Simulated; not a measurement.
Molecular dynamics of BNH5Cl (part 1 of 3)

BNH5Cl, computed with RKS PBE0-D4/def2-SVP.

It belongs to a series of runs on one base structure; here: dynamics from the highest image of the converged band. Figures and captions count atoms from 1; the log counts them from 0 in places.

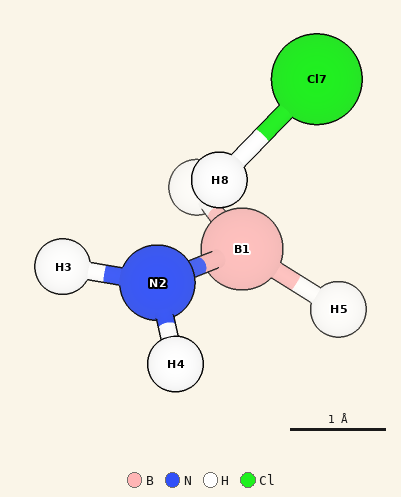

Fig. 1: The structure as given in the input (ball-and-stick view, seen at a tilt; atoms are numbered from 1 in the order of the input). Bond lengths as drawn: B–H 1.20 Å, B–N 1.49 Å, Cl–H 1.49 Å and H–N 1.02 Å.

## Input
```yaml
crystal:
  periodic: [false, false, false]
  atoms:
    - { symbol: B, position_ang: [-0.006825, 0.046549, 0.268671] }
    - { symbol: "N", position_ang: [-0.006274, 0.034255, 1.75905] }
    - { symbol: H, position_ang: [-0.802201, -0.376894, 2.238242] }
    - { symbol: H, position_ang: [0.867235, -0.161529, 2.239453] }
    - { symbol: H, position_ang: [1.062035, 0.027756, -0.281225] }
    - { symbol: H, position_ang: [-1.033419, -0.245943, -0.2841] }
    - { symbol: Cl, position_ang: [-0.320722, 2.454661, 0.513512] }
    - { symbol: H, position_ang: [-0.180328, 1.383443, 1.542496] }
basis:
  gaussian: { orbitals: def2-SVP }
hamiltonian:
  xc: pbe0
  dispersion: d4
md:
  timestep: 0.5
  n_steps: 200
  ensemble: nve
  temperature: 100.0
  initial_velocities: maxwell_boltzmann
  seed: 2828
```

Run on 1 thread of AMD EPYC (Zen 5), 32 GiB of memory available, shared host.

Run as:
```bash
dft run input.yaml --threads 1 --pin off --max-ram 2048MiB --backend cpu --events-out ev --progress --plain --runs-dir out
```

## Output
```
Engine: dft, x86_64-unknown-linux-gnu
Functional definition: PBE0
  parameter a = 0.25
  parameter kappa = 0.804
  parameter beta = 0.06672455060314922
  exchange = (1 - a)*pbe_x(kappa = kappa, mu = beta*pi^2/3) + a*exact_x
  correlation = pbe_c(beta = beta)
771 factors; integrals over basis functions are off by at most 3.8e-4 eV
mean field evaluation 1: about -14754.9455 eV, gradient 4.0e1 eV
mean field evaluation 2: about -14752.6639 eV, gradient 5.1e1 eV
mean field evaluation 4: about -14758.2861 eV, gradient 1.2e0 eV
mean field evaluation 8: about -14758.3154 eV, gradient 1.6e-2 eV
mean field -14758.31543820 eV, -542.3580888084 hartree, gradient 3.7e-5 eV, S^2 0.000000; 0 other end points of the search recorded, 0 dependent functions left out
the calculation of the forces begins
reference -14758.31545933 eV, -542.3580895848 hartree; 17, 17 occupied and 54, 54 virtual orbitals, 771 factors
md step     0: t =     0.00 fs  T =   100.0 K  F+E_penalty+E_count = -14758.41151495 eV  E_kin = 0.077556 eV  conserved = -14758.33395895 eV  (23 SCF iters)
these checks for a lower state are left out or cut short: starts, cluster_reference, orbital_swaps, neighbouring_geometries, increment
771 factors; integrals over basis functions are off by at most 3.6e-4 eV
mean field evaluation 16: about -14758.2872 eV, gradient 2.2e-3 eV
mean field -14758.31336829 eV, -542.3580127405 hartree, gradient 9.1e-6 eV, S^2 0.000000; 0 other end points of the search recorded, 0 dependent functions left out
the calculation of the forces begins
reference -14758.31338934 eV, -542.3580135141 hartree; 17, 17 occupied and 54, 54 virtual orbitals, 771 factors
md step     1: t =     0.50 fs  T =    97.4 K  F+E_penalty+E_count = -14758.40948171 eV  E_kin = 0.075567 eV  conserved = -14758.33391466 eV  (31 SCF iters)
[... from here on the SCF iterations and repeated set-up lines of each step are left out, up to the last step ...]
md step     2: t =     1.00 fs  T =    90.7 K  F+E_penalty+E_count = -14758.40416576 eV  E_kin = 0.070382 eV  conserved = -14758.33378400 eV  (31 SCF iters)
md step     3: t =     1.50 fs  T =    82.5 K  F+E_penalty+E_count = -14758.39761104 eV  E_kin = 0.063990 eV  conserved = -14758.33362081 eV  (24 SCF iters)
md step     4: t =     2.00 fs  T =    75.9 K  F+E_penalty+E_count = -14758.39234436 eV  E_kin = 0.058843 eV  conserved = -14758.33350108 eV  (24 SCF iters)
md step     5: t =     2.50 fs  T =    73.1 K  F+E_penalty+E_count = -14758.39021116 eV  E_kin = 0.056730 eV  conserved = -14758.33348101 eV  (24 SCF iters)
md step     6: t =     3.00 fs  T =    74.7 K  F+E_penalty+E_count = -14758.39152349 eV  E_kin = 0.057961 eV  conserved = -14758.33356217 eV  (23 SCF iters)
md step     7: t =     3.50 fs  T =    79.1 K  F+E_penalty+E_count = -14758.39503423 eV  E_kin = 0.061343 eV  conserved = -14758.33369165 eV  (23 SCF iters)
md step     8: t =     4.00 fs  T =    83.7 K  F+E_penalty+E_count = -14758.39873601 eV  E_kin = 0.064939 eV  conserved = -14758.33379653 eV  (23 SCF iters)
md step     9: t =     4.50 fs  T =    86.6 K  F+E_penalty+E_count = -14758.40097728 eV  E_kin = 0.067152 eV  conserved = -14758.33382483 eV  (31 SCF iters)
md step    10: t =     5.00 fs  T =    87.0 K  F+E_penalty+E_count = -14758.40127763 eV  E_kin = 0.067511 eV  conserved = -14758.33376646 eV  (31 SCF iters)
md step    11: t =     5.50 fs  T =    86.2 K  F+E_penalty+E_count = -14758.40050924 eV  E_kin = 0.066861 eV  conserved = -14758.33364862 eV  (30 SCF iters)
md step    12: t =     6.00 fs  T =    86.4 K  F+E_penalty+E_count = -14758.40049470 eV  E_kin = 0.066978 eV  conserved = -14758.33351706 eV  (30 SCF iters)
md step    13: t =     6.50 fs  T =    90.1 K  F+E_penalty+E_count = -14758.40329909 eV  E_kin = 0.069882 eV  conserved = -14758.33341684 eV  (30 SCF iters)
md step    14: t =     7.00 fs  T =    99.5 K  F+E_penalty+E_count = -14758.41052004 eV  E_kin = 0.077141 eV  conserved = -14758.33337904 eV  (30 SCF iters)
md step    15: t =     7.50 fs  T =   115.2 K  F+E_penalty+E_count = -14758.42279503 eV  E_kin = 0.089381 eV  conserved = -14758.33341393 eV  (30 SCF iters)
md step    16: t =     8.00 fs  T =   136.8 K  F+E_penalty+E_count = -14758.43964159 eV  E_kin = 0.106131 eV  conserved = -14758.33351046 eV  (24 SCF iters)
md step    17: t =     8.50 fs  T =   162.5 K  F+E_penalty+E_count = -14758.45965254 eV  E_kin = 0.126015 eV  conserved = -14758.33363800 eV  (30 SCF iters)
md step    18: t =     9.00 fs  T =   189.8 K  F+E_penalty+E_count = -14758.48099356 eV  E_kin = 0.147237 eV  conserved = -14758.33375669 eV  (29 SCF iters)
md step    19: t =     9.50 fs  T =   216.9 K  F+E_penalty+E_count = -14758.50204375 eV  E_kin = 0.168211 eV  conserved = -14758.33383250 eV  (29 SCF iters)
md step    20: t =    10.00 fs  T =   242.5 K  F+E_penalty+E_count = -14758.52193355 eV  E_kin = 0.188079 eV  conserved = -14758.33385423 eV  (29 SCF iters)
md step    21: t =    10.50 fs  T =   266.7 K  F+E_penalty+E_count = -14758.54071658 eV  E_kin = 0.206876 eV  conserved = -14758.33384092 eV  (29 SCF iters, 3 dispersion substeps)
md step    22: t =    11.00 fs  T =   290.4 K  F+E_penalty+E_count = -14758.55906887 eV  E_kin = 0.225240 eV  conserved = -14758.33382840 eV  (29 SCF iters, 3 dispersion substeps)
md step    23: t =    11.50 fs  T =   314.5 K  F+E_penalty+E_count = -14758.57773292 eV  E_kin = 0.243897 eV  conserved = -14758.33383548 eV  (29 SCF iters, 3 dispersion substeps)
md step    24: t =    12.00 fs  T =   339.6 K  F+E_penalty+E_count = -14758.59719176 eV  E_kin = 0.263351 eV  conserved = -14758.33384039 eV  (29 SCF iters, 3 dispersion substeps)
md step    25: t =    12.50 fs  T =   366.3 K  F+E_penalty+E_count = -14758.61791323 eV  E_kin = 0.284114 eV  conserved = -14758.33379907 eV  (29 SCF iters, 3 dispersion substeps)
md step    26: t =    13.00 fs  T =   396.1 K  F+E_penalty+E_count = -14758.64090041 eV  E_kin = 0.307198 eV  conserved = -14758.33370259 eV  (29 SCF iters, 3 dispersion substeps)
md step    27: t =    13.50 fs  T =   430.8 K  F+E_penalty+E_count = -14758.66775033 eV  E_kin = 0.334133 eV  conserved = -14758.33361722 eV  (29 SCF iters, 3 dispersion substeps)
md step    28: t =    14.00 fs  T =   472.0 K  F+E_penalty+E_count = -14758.69970113 eV  E_kin = 0.366056 eV  conserved = -14758.33364563 eV  (29 SCF iters, 3 dispersion substeps)
md step    29: t =    14.50 fs  T =   518.8 K  F+E_penalty+E_count = -14758.73622549 eV  E_kin = 0.402393 eV  conserved = -14758.33383222 eV  (29 SCF iters, 3 dispersion substeps)
md step    30: t =    15.00 fs  T =   567.8 K  F+E_penalty+E_count = -14758.77446834 eV  E_kin = 0.440357 eV  conserved = -14758.33411178 eV  (29 SCF iters, 3 dispersion substeps)
md step    31: t =    15.50 fs  T =   613.6 K  F+E_penalty+E_count = -14758.81022989 eV  E_kin = 0.475873 eV  conserved = -14758.33435655 eV  (29 SCF iters, 3 dispersion substeps)
md step    32: t =    16.00 fs  T =   651.6 K  F+E_penalty+E_count = -14758.83983694 eV  E_kin = 0.505368 eV  conserved = -14758.33446867 eV  (29 SCF iters, 3 dispersion substeps)
md step    33: t =    16.50 fs  T =   679.7 K  F+E_penalty+E_count = -14758.86160498 eV  E_kin = 0.527176 eV  conserved = -14758.33442884 eV  (25 SCF iters, 3 dispersion substeps)
md step    34: t =    17.00 fs  T =   698.7 K  F+E_penalty+E_count = -14758.87616706 eV  E_kin = 0.541887 eV  conserved = -14758.33427972 eV  (29 SCF iters, 3 dispersion substeps)
md step    35: t =    17.50 fs  T =   711.5 K  F+E_penalty+E_count = -14758.88587224 eV  E_kin = 0.551791 eV  conserved = -14758.33408136 eV  (29 SCF iters, 3 dispersion substeps)
md step    36: t =    18.00 fs  T =   722.1 K  F+E_penalty+E_count = -14758.89388359 eV  E_kin = 0.560004 eV  conserved = -14758.33387980 eV  (30 SCF iters, 3 dispersion substeps)
md step    37: t =    18.50 fs  T =   734.6 K  F+E_penalty+E_count = -14758.90344751 eV  E_kin = 0.569746 eV  conserved = -14758.33370168 eV  (29 SCF iters, 3 dispersion substeps)
md step    38: t =    19.00 fs  T =   752.8 K  F+E_penalty+E_count = -14758.91742894 eV  E_kin = 0.583859 eV  conserved = -14758.33356963 eV  (29 SCF iters, 3 dispersion substeps)
md step    39: t =    19.50 fs  T =   779.3 K  F+E_penalty+E_count = -14758.93791546 eV  E_kin = 0.604397 eV  conserved = -14758.33351867 eV  (29 SCF iters, 3 dispersion substeps)
md step    40: t =    20.00 fs  T =   815.0 K  F+E_penalty+E_count = -14758.96565312 eV  E_kin = 0.632053 eV  conserved = -14758.33359976 eV  (29 SCF iters, 3 dispersion substeps)
md step    41: t =    20.50 fs  T =   858.0 K  F+E_penalty+E_count = -14758.99929397 eV  E_kin = 0.665439 eV  conserved = -14758.33385528 eV  (29 SCF iters, 3 dispersion substeps)
md step    42: t =    21.00 fs  T =   903.3 K  F+E_penalty+E_count = -14759.03484933 eV  E_kin = 0.700582 eV  conserved = -14758.33426781 eV  (29 SCF iters, 3 dispersion substeps)
md step    43: t =    21.50 fs  T =   943.1 K  F+E_penalty+E_count = -14759.06610360 eV  E_kin = 0.731393 eV  conserved = -14758.33471036 eV  (29 SCF iters, 3 dispersion substeps)
md step    44: t =    22.00 fs  T =   969.3 K  F+E_penalty+E_count = -14759.08666954 eV  E_kin = 0.751720 eV  conserved = -14758.33494937 eV  (29 SCF iters, 3 dispersion substeps)
md step    45: t =    22.50 fs  T =   978.3 K  F+E_penalty+E_count = -14759.09351639 eV  E_kin = 0.758760 eV  conserved = -14758.33475624 eV  (29 SCF iters, 3 dispersion substeps)
md step    46: t =    23.00 fs  T =   974.9 K  F+E_penalty+E_count = -14759.09022072 eV  E_kin = 0.756109 eV  conserved = -14758.33411131 eV  (29 SCF iters, 3 dispersion substeps)
md step    47: t =    23.50 fs  T =   971.7 K  F+E_penalty+E_count = -14759.08695464 eV  E_kin = 0.753609 eV  conserved = -14758.33334579 eV  (29 SCF iters, 3 dispersion substeps)
md step    48: t =    24.00 fs  T =   983.1 K  F+E_penalty+E_count = -14759.09540383 eV  E_kin = 0.762428 eV  conserved = -14758.33297539 eV  (28 SCF iters, 3 dispersion substeps)
md step    49: t =    24.50 fs  T =  1016.0 K  F+E_penalty+E_count = -14759.12122777 eV  E_kin = 0.787964 eV  conserved = -14758.33326328 eV  (28 SCF iters, 3 dispersion substeps)
md step    50: t =    25.00 fs  T =  1065.4 K  F+E_penalty+E_count = -14759.16025123 eV  E_kin = 0.826277 eV  conserved = -14758.33397469 eV  (28 SCF iters, 3 dispersion substeps)
md step    51: t =    25.50 fs  T =  1118.1 K  F+E_penalty+E_count = -14759.20179699 eV  E_kin = 0.867173 eV  conserved = -14758.33462362 eV  (25 SCF iters, 3 dispersion substeps)
md step    52: t =    26.00 fs  T =  1161.6 K  F+E_penalty+E_count = -14759.23579551 eV  E_kin = 0.900909 eV  conserved = -14758.33488631 eV  (28 SCF iters, 3 dispersion substeps)
md step    53: t =    26.50 fs  T =  1190.2 K  F+E_penalty+E_count = -14759.25780790 eV  E_kin = 0.923061 eV  conserved = -14758.33474649 eV  (28 SCF iters, 3 dispersion substeps)
md step    54: t =    27.00 fs  T =  1205.9 K  F+E_penalty+E_count = -14759.26960006 eV  E_kin = 0.935230 eV  conserved = -14758.33437033 eV  (28 SCF iters, 3 dispersion substeps)
md step    55: t =    27.50 fs  T =  1215.7 K  F+E_penalty+E_count = -14759.27681908 eV  E_kin = 0.942875 eV  conserved = -14758.33394431 eV  (27 SCF iters, 3 dispersion substeps)
md step    56: t =    28.00 fs  T =  1228.2 K  F+E_penalty+E_count = -14759.28613164 eV  E_kin = 0.952530 eV  conserved = -14758.33360127 eV  (28 SCF iters, 3 dispersion substeps)
md step    57: t =    28.50 fs  T =  1250.2 K  F+E_penalty+E_count = -14759.30303433 eV  E_kin = 0.969609 eV  conserved = -14758.33342500 eV  (28 SCF iters, 3 dispersion substeps)
md step    58: t =    29.00 fs  T =  1285.5 K  F+E_penalty+E_count = -14759.33041562 eV  E_kin = 0.996944 eV  conserved = -14758.33347158 eV  (28 SCF iters, 3 dispersion substeps)
md step    59: t =    29.50 fs  T =  1333.0 K  F+E_penalty+E_count = -14759.36760882 eV  E_kin = 1.033834 eV  conserved = -14758.33377515 eV  (28 SCF iters, 3 dispersion substeps)
md step    60: t =    30.00 fs  T =  1386.8 K  F+E_penalty+E_count = -14759.40989841 eV  E_kin = 1.075575 eV  conserved = -14758.33432298 eV  (28 SCF iters, 3 dispersion substeps)
md step    61: t =    30.50 fs  T =  1436.2 K  F+E_penalty+E_count = -14759.44885451 eV  E_kin = 1.113841 eV  conserved = -14758.33501400 eV  (28 SCF iters, 3 dispersion substeps)
md step    62: t =    31.00 fs  T =  1467.9 K  F+E_penalty+E_count = -14759.47408633 eV  E_kin = 1.138455 eV  conserved = -14758.33563106 eV  (28 SCF iters, 3 dispersion substeps)
md step    63: t =    31.50 fs  T =  1471.0 K  F+E_penalty+E_count = -14759.47672434 eV  E_kin = 1.140845 eV  conserved = -14758.33587905 eV  (28 SCF iters, 3 dispersion substeps)
md step    64: t =    32.00 fs  T =  1442.0 K  F+E_penalty+E_count = -14759.45388585 eV  E_kin = 1.118345 eV  conserved = -14758.33554099 eV  (28 SCF iters, 3 dispersion substeps)
md step    65: t =    32.50 fs  T =  1388.6 K  F+E_penalty+E_count = -14759.41166206 eV  E_kin = 1.076945 eV  conserved = -14758.33471719 eV  (28 SCF iters, 3 dispersion substeps)
md step    66: t =    33.00 fs  T =  1327.2 K  F+E_penalty+E_count = -14759.36321046 eV  E_kin = 1.029294 eV  conserved = -14758.33391639 eV  (27 SCF iters, 3 dispersion substeps)
md step    67: t =    33.50 fs  T =  1273.0 K  F+E_penalty+E_count = -14759.32101315 eV  E_kin = 0.987284 eV  conserved = -14758.33372946 eV  (28 SCF iters, 3 dispersion substeps)
md step    68: t =    34.00 fs  T =  1230.0 K  F+E_penalty+E_count = -14759.28823386 eV  E_kin = 0.953947 eV  conserved = -14758.33428721 eV  (28 SCF iters, 3 dispersion substeps)
md step    69: t =    34.50 fs  T =  1188.4 K  F+E_penalty+E_count = -14759.25679368 eV  E_kin = 0.921655 eV  conserved = -14758.33513850 eV  (25 SCF iters, 3 dispersion substeps)
md step    70: t =    35.00 fs  T =  1132.3 K  F+E_penalty+E_count = -14759.21386885 eV  E_kin = 0.878168 eV  conserved = -14758.33570122 eV  (28 SCF iters, 3 dispersion substeps)
md step    71: t =    35.50 fs  T =  1050.7 K  F+E_penalty+E_count = -14759.15056857 eV  E_kin = 0.814859 eV  conserved = -14758.33570968 eV  (28 SCF iters, 3 dispersion substeps)
md step    72: t =    36.00 fs  T =   942.6 K  F+E_penalty+E_count = -14759.06628155 eV  E_kin = 0.731030 eV  conserved = -14758.33525198 eV  (28 SCF iters, 3 dispersion substeps)
md step    73: t =    36.50 fs  T =   816.4 K  F+E_penalty+E_count = -14758.96773991 eV  E_kin = 0.633177 eV  conserved = -14758.33456321 eV  (28 SCF iters, 3 dispersion substeps)
md step    74: t =    37.00 fs  T =   685.6 K  F+E_penalty+E_count = -14758.86557766 eV  E_kin = 0.531720 eV  conserved = -14758.33385755 eV  (28 SCF iters, 3 dispersion substeps)
md step    75: t =    37.50 fs  T =   564.3 K  F+E_penalty+E_count = -14758.77094071 eV  E_kin = 0.437662 eV  conserved = -14758.33327892 eV  (28 SCF iters, 3 dispersion substeps)
md step    76: t =    38.00 fs  T =   464.4 K  F+E_penalty+E_count = -14758.69307368 eV  E_kin = 0.360158 eV  conserved = -14758.33291592 eV  (28 SCF iters, 3 dispersion substeps)
md step    77: t =    38.50 fs  T =   393.2 K  F+E_penalty+E_count = -14758.63779058 eV  E_kin = 0.304968 eV  conserved = -14758.33282240 eV  (29 SCF iters, 3 dispersion substeps)
md step    78: t =    39.00 fs  T =   352.7 K  F+E_penalty+E_count = -14758.60658783 eV  E_kin = 0.273572 eV  conserved = -14758.33301555 eV  (28 SCF iters, 3 dispersion substeps)
md step    79: t =    39.50 fs  T =   339.1 K  F+E_penalty+E_count = -14758.59644374 eV  E_kin = 0.262992 eV  conserved = -14758.33345176 eV  (28 SCF iters, 3 dispersion substeps)
md step    80: t =    40.00 fs  T =   343.8 K  F+E_penalty+E_count = -14758.60065292 eV  E_kin = 0.266658 eV  conserved = -14758.33399522 eV  (28 SCF iters, 3 dispersion substeps)
md step    81: t =    40.50 fs  T =   356.8 K  F+E_penalty+E_count = -14758.61111495 eV  E_kin = 0.276707 eV  conserved = -14758.33440825 eV  (28 SCF iters, 3 dispersion substeps)
md step    82: t =    41.00 fs  T =   370.9 K  F+E_penalty+E_count = -14758.62208607 eV  E_kin = 0.287668 eV  conserved = -14758.33441766 eV  (28 SCF iters, 3 dispersion substeps)
md step    83: t =    41.50 fs  T =   387.2 K  F+E_penalty+E_count = -14758.63421134 eV  E_kin = 0.300311 eV  conserved = -14758.33390075 eV  (28 SCF iters, 3 dispersion substeps)
md step    84: t =    42.00 fs  T =   416.3 K  F+E_penalty+E_count = -14758.65599018 eV  E_kin = 0.322884 eV  conserved = -14758.33310664 eV  (28 SCF iters, 3 dispersion substeps)
md step    85: t =    42.50 fs  T =   473.3 K  F+E_penalty+E_count = -14758.69966140 eV  E_kin = 0.367036 eV  conserved = -14758.33262588 eV  (28 SCF iters, 3 dispersion substeps)
md step    86: t =    43.00 fs  T =   566.6 K  F+E_penalty+E_count = -14758.77236383 eV  E_kin = 0.439429 eV  conserved = -14758.33293436 eV  (28 SCF iters, 3 dispersion substeps)
md step    87: t =    43.50 fs  T =   690.2 K  F+E_penalty+E_count = -14758.86923396 eV  E_kin = 0.535313 eV  conserved = -14758.33392068 eV  (25 SCF iters, 3 dispersion substeps)
md step    88: t =    44.00 fs  T =   825.2 K  F+E_penalty+E_count = -14758.97500915 eV  E_kin = 0.640016 eV  conserved = -14758.33499297 eV  (28 SCF iters, 3 dispersion substeps)
md step    89: t =    44.50 fs  T =   950.4 K  F+E_penalty+E_count = -14759.07267492 eV  E_kin = 0.737054 eV  conserved = -14758.33562090 eV  (28 SCF iters, 3 dispersion substeps)
md step    90: t =    45.00 fs  T =  1052.0 K  F+E_penalty+E_count = -14759.15156420 eV  E_kin = 0.815899 eV  conserved = -14758.33566543 eV  (28 SCF iters, 3 dispersion substeps)
md step    91: t =    45.50 fs  T =  1127.7 K  F+E_penalty+E_count = -14759.20989858 eV  E_kin = 0.874603 eV  conserved = -14758.33529579 eV  (28 SCF iters, 3 dispersion substeps)
md step    92: t =    46.00 fs  T =  1183.4 K  F+E_penalty+E_count = -14759.25256338 eV  E_kin = 0.917796 eV  conserved = -14758.33476718 eV  (28 SCF iters, 3 dispersion substeps)
md step    93: t =    46.50 fs  T =  1228.8 K  F+E_penalty+E_count = -14759.28727044 eV  E_kin = 0.952986 eV  conserved = -14758.33428395 eV  (28 SCF iters, 3 dispersion substeps)
md step    94: t =    47.00 fs  T =  1273.0 K  F+E_penalty+E_count = -14759.32127075 eV  E_kin = 0.987298 eV  conserved = -14758.33397277 eV  (28 SCF iters, 3 dispersion substeps)
md step    95: t =    47.50 fs  T =  1322.0 K  F+E_penalty+E_count = -14759.35921572 eV  E_kin = 1.025318 eV  conserved = -14758.33389795 eV  (28 SCF iters, 3 dispersion substeps)
md step    96: t =    48.00 fs  T =  1377.0 K  F+E_penalty+E_count = -14759.40203167 eV  E_kin = 1.067953 eV  conserved = -14758.33407841 eV  (28 SCF iters, 3 dispersion substeps)
md step    97: t =    48.50 fs  T =  1434.0 K  F+E_penalty+E_count = -14759.44660621 eV  E_kin = 1.112119 eV  conserved = -14758.33448744 eV  (28 SCF iters, 3 dispersion substeps)
md step    98: t =    49.00 fs  T =  1484.4 K  F+E_penalty+E_count = -14759.48628956 eV  E_kin = 1.151251 eV  conserved = -14758.33503832 eV  (28 SCF iters, 3 dispersion substeps)
md step    99: t =    49.50 fs  T =  1517.4 K  F+E_penalty+E_count = -14759.51241028 eV  E_kin = 1.176848 eV  conserved = -14758.33556260 eV  (29 SCF iters, 3 dispersion substeps)
md step   100: t =    50.00 fs  T =  1523.1 K  F+E_penalty+E_count = -14759.51704734 eV  E_kin = 1.181232 eV  conserved = -14758.33581504 eV  (29 SCF iters, 3 dispersion substeps)
md step   101: t =    50.50 fs  T =  1497.4 K  F+E_penalty+E_count = -14759.49684481 eV  E_kin = 1.161286 eV  conserved = -14758.33555868 eV  (29 SCF iters, 3 dispersion substeps)
md step   102: t =    51.00 fs  T =  1446.2 K  F+E_penalty+E_count = -14759.45640551 eV  E_kin = 1.121640 eV  conserved = -14758.33476528 eV  (29 SCF iters, 3 dispersion substeps)
md step   103: t =    51.50 fs  T =  1385.4 K  F+E_penalty+E_count = -14759.40828875 eV  E_kin = 1.074491 eV  conserved = -14758.33379750 eV  (29 SCF iters, 3 dispersion substeps)
```

Timing: the PBE0-D4/def2-SVP dynamics run behind this (8 atoms in its input) took 3.5 min of wall time on one thread of AMD EPYC 9R45 (Zen 5). The machine was shared, so the time is rough. The program was a development build.
